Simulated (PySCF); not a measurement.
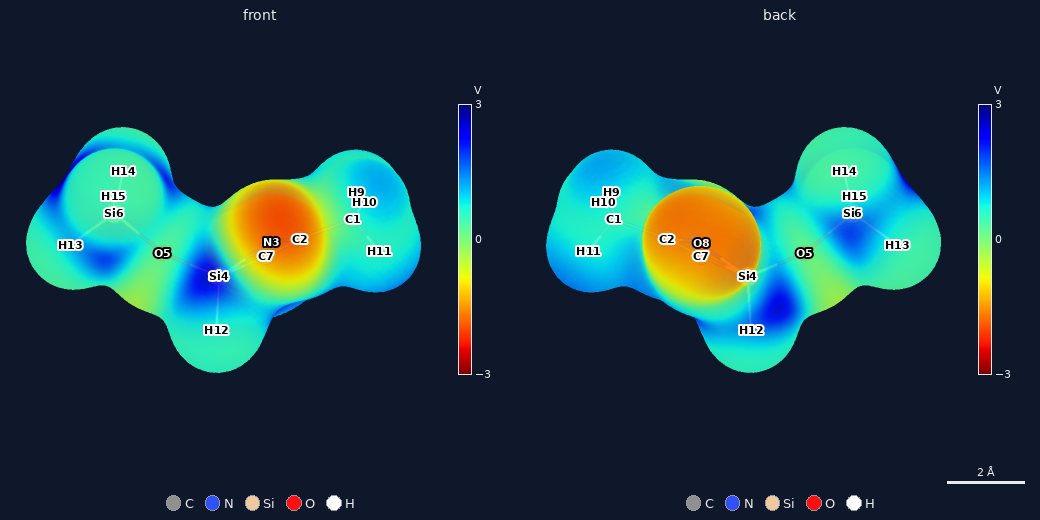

The picture shows: C$_{3}$H$_{7}$NO$_{2}$Si$_{2}$. The molecular electrostatic potential painted on the density surface at 0.004 e/bohr³, seen from the front and from behind; the colour scale runs from red (negative) to blue (positive).

Geometry: GFN2-xTB.

Computed with PBE0/pcSseg-1, SCF density, gas phase, non-relativistic (PySCF 2.14.0).

```xyz
15

C     2.6581    1.0149   -1.0272
C     1.5306    0.4333   -0.2799
N     0.6611    1.0648    0.4277
Si   -0.1542   -0.3536    1.1394
O    -1.7407   -0.5002    0.9676
Si   -3.2610   -0.3866    0.3817
C     1.0672   -0.9942   -0.2310
O     1.1644   -1.8630   -1.0615
H     2.6554    0.6258   -2.0448
H     2.6011    2.1004   -1.0320
H     3.5924    0.7026   -0.5594
H     0.1407   -0.5646    2.5392
H    -3.9926   -1.3857    1.1549
H    -3.2280   -0.6934   -1.0458
H    -3.6990    0.9800    0.6491
```

Question: Where is the surface potential most negative and most positive?

Answer: The most negative region (about −1.9 V) lies over N3, the most positive (about +2.8 V) over Si6. N3 is a likely acceptor of a hydrogen bond.

The PBE0/pcSseg-1 NMR shielding run behind this (15 atoms in its input) needed 76 s (wall time) on one thread of Arm Neoverse N1, with a peak memory of 0.82 GiB. The host was shared with other jobs, which can slow a run.
